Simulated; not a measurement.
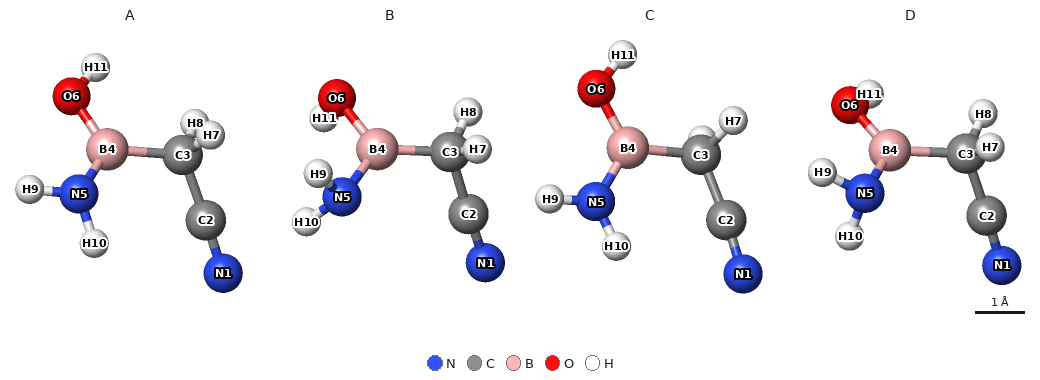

4 geometries from one relaxation of C2H5BN2O (coarse preliminary run), in shuffled order. A ball-and-stick model, seen at a tilt.

The start comes from a force field.

Computed with RKS PBE-D4/def2-SVP. (force threshold 0.03 eV/Å; at most 200 steps)

**Order the frames from highest to lowest energy.**

B, D, A, C. They are steps 0, 5, 9, 18, at +188.4 kJ/mol, +78.4 kJ/mol, +16.7 kJ/mol relative to the last. The largest move after the best rigid fit is that of H11, 1.86 Å. By element the largest moves are H 1.86 Å, N 1.07 Å, O 0.59 Å, C 0.42 Å, B 0.22 Å. Near-neighbour distances that change, for instance: B4–O6 1.513 → 1.380 Å, B4–N5 1.492 → 1.404 Å, C3–B4 1.535 → 1.617 Å, C3–H7 1.164 → 1.113 Å. Among the angles between lasting bonds that change: B4–N5–H9 110.1° → 122.4°, B4–N5–H10 110.6° → 122.6°, H9–N5–H10 106.8° → 115.0°. Among other motions, groups turn about B4–O6 by about 90°, C3–B4 by about 65°. The energy falls by 188.4 kJ/mol in 18 geometry steps. Largest force component: 3.7 eV/Å at the start, 0.0039 eV/Å at the end. Cost: 24 s on 4 threads of Arm Neoverse V1, on a shared host.
